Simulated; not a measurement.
# Run report: Ge7SbTe8, single-point calculation (part 1 of 2)

- system: Ge7SbTe8 (R3m, 16 atoms in the cell)
- method: DFT PBE+D3(BJ), scalar-relativistic, plane waves, PAW, no spin polarisation

The structure was built on a prototype by a generator; it need not be a known phase. Figures and captions count atoms from 1; the log counts them from 0 in places.

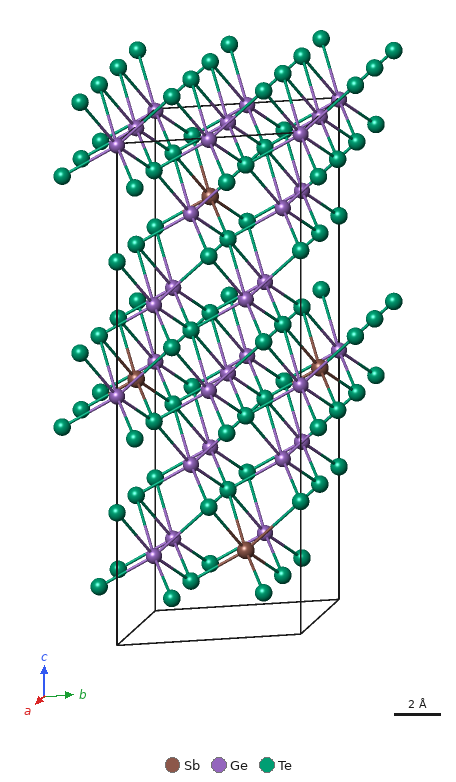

*The structure as given in the input (ball-and-stick view of the cell 3 times as large as that of the calculation, set on its symmetry axes, seen slightly off an axis; bonded neighbours outside the cell are drawn too).*

Near neighbours in the crystal (not all of them lie inside the picture): Sb has 6 Te at 2.83 to 3.32 Å; Ge has 6 Te at 2.83 to 3.32 Å; Te has 6 Ge at 2.83 to 3.32 Å; Te has 5 Ge at 2.83 to 3.32 Å and 1 Sb at 2.83 to 3.32 Å.

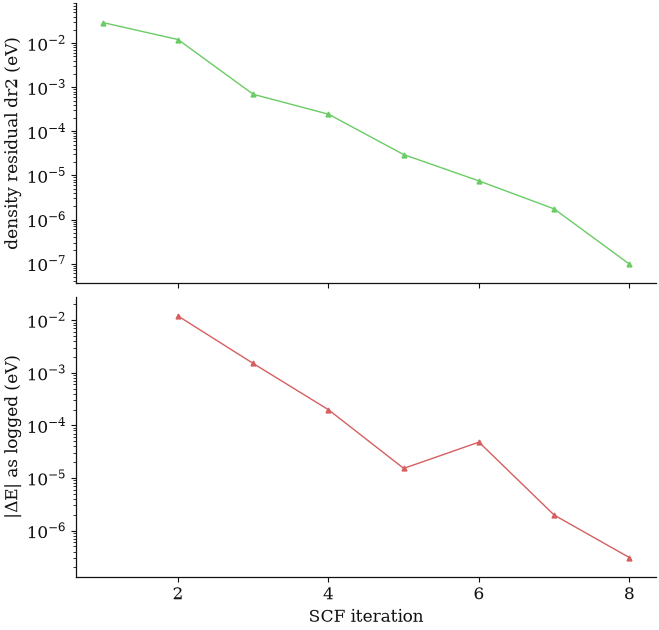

*Convergence of the self-consistent field: density residual dr2 and size of the energy change against the SCF iteration.*

The residual falls at every step.

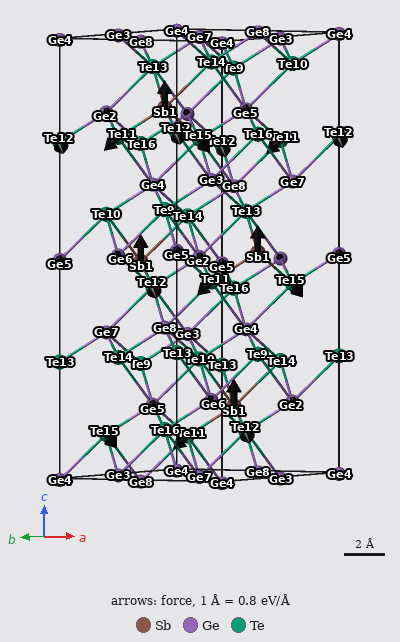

*Forces on the atoms as black arrows (ball-and-stick view of the cell 3 times as large as that of the calculation, set on its symmetry axes, seen at an oblique angle; atoms are numbered from 1 in the order of the input); the smallest are left out.*

The largest act on Sb1 (1.12 eV/Å); Te11, Te12, Te15 (0.80 eV/Å). The geometry is not a stationary point of this energy.

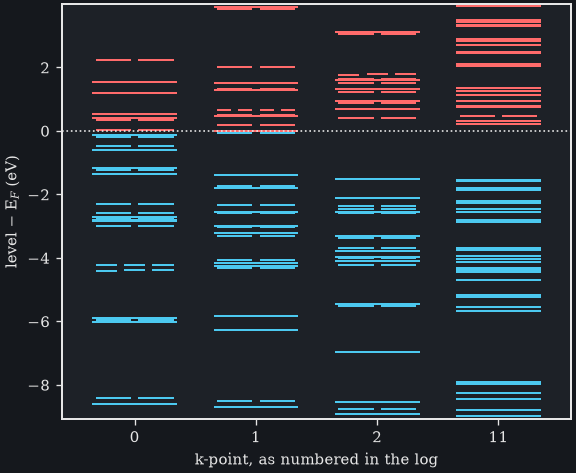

*Kohn–Sham levels near the Fermi level (dotted) at the few k-points that the log prints; levels within 0.02 eV of each other stand side by side.*

The system is metallic on the full mesh.

The input that produced these results follows, with the program's output.

Input file:
```yaml
crystal:
  lattice:
    - [-4.21467234, 7.30002663, 0.0]
    - [-8.42934468, 0.0, 0.0]
    - [-4.21467234, 2.43334221, 7.40316882]
  atoms:
    - { symbol: Sb, position: [0.5038884, 0.0038884, 0.48833479] }
    - { symbol: Ge, position: [0.0038884, 0.0038884, 0.48833478] }
    - { symbol: Ge, position: [0.5038884, 0.0038884, 0.98833478] }
    - { symbol: Ge, position: [0.0038884, 0.0038884, 0.98833478] }
    - { symbol: Ge, position: [0.5038884, 0.5038884, 0.48833479] }
    - { symbol: Ge, position: [0.0038884, 0.5038884, 0.48833479] }
    - { symbol: Ge, position: [0.5038884, 0.5038884, 0.98833479] }
    - { symbol: Ge, position: [0.0038884, 0.5038884, 0.98833478] }
    - { symbol: Te, position: [0.7356116, 0.2356116, 0.79316522] }
    - { symbol: Te, position: [0.2356116, 0.2356116, 0.79316522] }
    - { symbol: Te, position: [0.7356116, 0.2356116, 0.29316522] }
    - { symbol: Te, position: [0.2356116, 0.2356116, 0.29316522] }
    - { symbol: Te, position: [0.7356116, 0.7356116, 0.79316521] }
    - { symbol: Te, position: [0.2356116, 0.7356116, 0.79316522] }
    - { symbol: Te, position: [0.7356116, 0.7356116, 0.29316522] }
    - { symbol: Te, position: [0.2356116, 0.7356116, 0.29316522] }
basis:
  ecutwfc: 420
kpoints:
  mp_grid: { grid: [3, 3, 6] }
hamiltonian:
  xc: pbe
  dispersion: d3bj
scf:
  occupations: { method: gaussian, width: 0.1 }
output:
  forces: true
  stress: true
  eigenvalues: true
```

Launched with:
```bash
dft run input.yaml --threads 4 --pin off --max-ram 10240MiB --backend cpu --events-out ev --progress --plain --runs-dir out
```

The program's output:
```
Engine: dft, x86_64-unknown-linux-gnu
Pseudopotentials: kind: paw
Pseudopotential: Sb, paw, valence charge 15, recommended cutoff 420 eV (normal), Sb.paw
Pseudopotential: Ge, paw, valence charge 14, recommended cutoff 420 eV (normal), Ge.paw
Pseudopotential: Te, paw, valence charge 16, recommended cutoff 420 eV (normal), Te.paw
Functional definition: PBE
  parameter kappa = 0.804
  parameter beta = 0.06672455060314922
  exchange = pbe_x(kappa = kappa, mu = beta*pi^2/3)
  correlation = pbe_c(beta = beta)
Crystal: 16 atoms, lattice volume = 455.550 Å³
Basis set: ecut = 420 eV, 8911 PW (Γ), exchange–correlation on 120×120×120 points (8 copies of the dense FFT grid, shifted against one another)
Bands: 145, of which v1, the nominal top of the filled ones, is band 121 counted from 1 (120 counted from 0)
Symmetry: 6 space group operations
Space group: R3m (ITA 160), of the structure as read, at distance tolerance 7.7e-5 Å
k-points: 12 of 54 (time reversal used)
Non-local potential: Sb, projectors of the file, l = 0: 2, l = 1: 2, l = 2: 2, l = 3: 2
Non-local potential: Ge, projectors of the file, l = 0: 2, l = 1: 2, l = 2: 3, l = 3: 1
Non-local potential: Te, projectors of the file, l = 0: 2, l = 1: 2, l = 2: 2, l = 3: 2
PAW form: soft (Blöchl's): semilocal exchange-correlation on the pseudo side does not see the compensation charge
PAW one-centre angular grid: Sb, 590 points (default); XC on 64 Gauss nodes
PAW one-centre angular grid: Ge, 590 points (default); XC on 64 Gauss nodes
PAW one-centre angular grid: Te, 590 points (default); XC on 64 Gauss nodes
Initial density: superposition of atomic densities (neutral atoms: chi_scale 0, normalization atom), corrected by the library's trained network
Initial wavefunctions: pseudopotential atomic-orbital guess
Functional: x = pbe(κ = 0.804, μ = 0.2195149727645171), c = pbe(β = 0.06672455060314922)
SCF iter   1: F=—  HF=-92396.124321 eV  |F-HF|=—  |Δ(HF+E_count)|=         —  Δρ=1.76e-3  dr2=2.94e-2  ethr=1.77e-3  ⟨swp⟩=6.8  Hψ=6745  notcnv=0  defer=1
preconditioner: auto → Kerker (q_TF=auto, 2.454 Å⁻¹)  [metal: Δε(μ)=0.093 eV  Ē_g=8.350 eV  σ=0.100 eV  W_gap=0.45  n_scr=118 (ndim 8)  ℏωp=15.7 eV  f_vac=0.009  D(μ)=8.49/eV (n_scr^D=58)]
SCF iter   2: F=—  HF=-92396.112278 eV  |F-HF|=—  |Δ(HF+E_count)|=   1.20e-2  Δρ=1.07e-3  dr2=1.21e-2  ethr=1.22e-5  ⟨swp⟩=2.0  Hψ=2972  notcnv=0  defer=4
SCF iter   3: F=—  HF=-92396.110779 eV  |F-HF|=—  |Δ(HF+E_count)|=   1.50e-3  Δρ=2.87e-4  dr2=6.93e-4  ethr=5.01e-6  ⟨swp⟩=2.0  Hψ=2539  notcnv=0  defer=4
SCF iter   4: F=—  HF=-92396.110580 eV  |F-HF|=—  |Δ(HF+E_count)|=   1.98e-4  Δρ=1.48e-4  dr2=2.45e-4  ethr=2.88e-7  ⟨swp⟩=2.0  Hψ=2512  notcnv=0  defer=4
SCF iter   5: F=—  HF=-92396.110565 eV  |F-HF|=—  |Δ(HF+E_count)|=   1.52e-5  Δρ=5.21e-5  dr2=2.97e-5  ethr=1.02e-7  ⟨swp⟩=2.0  Hψ=2540  notcnv=0  defer=4
SCF iter   6: F=—  HF=-92396.110613 eV  |F-HF|=—  |Δ(HF+E_count)|=   4.80e-5  Δρ=3.39e-5  dr2=7.52e-6  ethr=1.23e-8  ⟨swp⟩=2.0  Hψ=2482  notcnv=0  defer=4
SCF iter   7: F=—  HF=-92396.110611 eV  |F-HF|=—  |Δ(HF+E_count)|=   1.97e-6  Δρ=1.35e-5  dr2=1.74e-6  ethr=3.12e-9  ⟨swp⟩=2.0  Hψ=2538  notcnv=0  defer=4
SCF iter   8: F=-92396.110611 eV  HF=-92396.110611 eV  |F-HF|=3.36e-9  |Δ(HF+E_count)|=   3.07e-7  Δρ=3.46e-6  dr2=9.73e-8  ethr=4.15e-11  ⟨swp⟩=9.2  Hψ=9110  notcnv=0
WARN: dispersion: an atom stands within reach of a switch of its C6 between two reference coordination numbers of its element: through that C6 alone, e_disp changes by 0.025 eV or more while the distances to its neighbours run over a stretch of 0.05 Å that contains this geometry (sites counted from 0 in the run's list of atoms or, in a supercell that it derives, in that cell's: here a list of 16) — site 1 (Ge): coordination number 3.312 (about 3.03 to 3.59 with every neighbour 0.05 Å farther or nearer), switch near 3.408 between the references 2.919 (weight 0.68) and 3.897 (weight 0.32), e_disp changing by some 0.04 eV; site 2 (Ge): coordination number 3.304 (about 3.03 to 3.58 with every neighbour 0.05 Å farther or nearer), switch near 3.408 between the references 2.919 (weight 0.69) and 3.897 (weight 0.31), e_disp changing by some 0.04 eV; site 3 (Ge): coordination number 3.304 (about 3.03 to 3.58 with every neighbour 0.05 Å farther or nearer), switch near 3.408 between the references 2.919 (weight 0.69) and 3.897 (weight 0.31), e_disp changing by some 0.04 eV; site 4 (Ge): coordination number 3.312 (about 3.03 to 3.59 with every neighbour 0.05 Å farther or nearer), switch near 3.408 between the references 2.919 (weight 0.68) and 3.897 (weight 0.32), e_disp changing by some 0.04 eV; and 3 more; some 0.27 eV in sum. This is how the published method behaves, and the energy and the forces stay consistent. Where you compare this geometry's total energy with another's, compare their components.e_disp too, and, where the geometries are yours to choose, keep both on one side of the switch, which a site's coordination number tells: a relaxation that ends in reach of it can search the other side under relax.adjacent_minimum: search, except where no move that the cell, the constraints and the symmetry allow carries the atom there
SCF 1 converged in 8 iterations: F = -92396.110611 eV  dr2 = 9.73e-8
  greatest PAW one-centre occupation: 0.998 electrons in one spin orbital (limit 2), on the Ge atom at site 1 (counted from 0), in its partial waves of l = 2
SCF converged after 8 iterations
Free energy (F): -92396.110611 eV
Harris-Foulkes:  -92396.110611 eV  (|F-HF|=3.36e-9)
Internal energy: -92396.067716 eV  (E = F + TS)
E sigma→0 (E₀):  -92396.089164 eV
Entropy (-TS):   -0.042895 eV (-2.681 meV/atom)
Fermi energy:    9.727155 eV
--- Per-component energies (eV) ---
  E_band       = -3277.589706
  E_kinetic    = 2414.661802
  E_local      = -28112.486703  (includes V_loc(G=0)·N_el)
  E_nonlocal   = 777.374397
  E_hartree    = 14338.717468
  E_xc         = -1658.738060
  E_vxc        = -1375.890942  (∫ρ·V_xc dr)
  E_paw        = -55977.310521  (= ΣΔE_a)
  E_vpaw       = -5658.669991  (= ΣTr[D̂ρ^β])
  E_aug_tail   = 0.000435  (compensation charges beyond the density's cutoff)
  E_ewald      = -24171.854399
  E_disp       = -6.432135  (pairwise vdW)
  E_smearing   = -0.042895  (= −TS)
  E_closure    = -0.000000  (closes the sum)
  Σ components = -92396.110611   (vs F -92396.110611, Δ=0.00e0)
```

Time and hardware: the PBE+D3(BJ) single point behind this (16 atoms in its input) took 17 s (wall time) on 4 threads of Intel Xeon Platinum 8375C (Ice Lake), with a peak memory of 1.8 GiB. The host was shared, so the time is rough. The program was a development build.
